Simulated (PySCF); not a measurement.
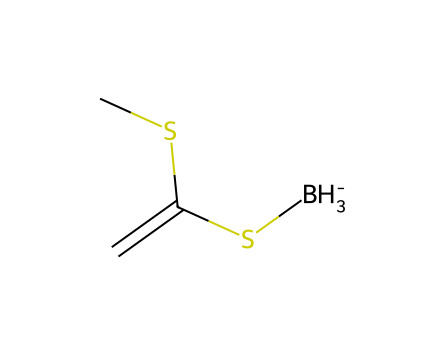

The species has charge −1 and is a spin singlet. The geometry was computed by an optimisation with GFN2-xTB. No frequency run is at hand to confirm it as a minimum. Level of theory: CAM-B3LYP/def2-SVPD, gas phase (PySCF 2.14.0).

What does the calculation give?

The species is C3H8BS2(-) (`[BH3-]SC(=C)SC`).
- HOMO energy (Kohn–Sham orbital): −2.68 eV
- mean static polarisability: 112.3 bohr³

The geometry is semi-empirical. Around B such bond lengths and angles can be off by a tenth of an ångström or more and by several degrees, and values that hang on the shape move with them.

Run time: the TDDFT CAM-B3LYP/def2-SVPD run behind this (14 atoms in its input) took 81 s of wall time on one thread of Intel Xeon at 2.5 GHz, with a peak memory of 0.89 GiB. The host was shared with other jobs.
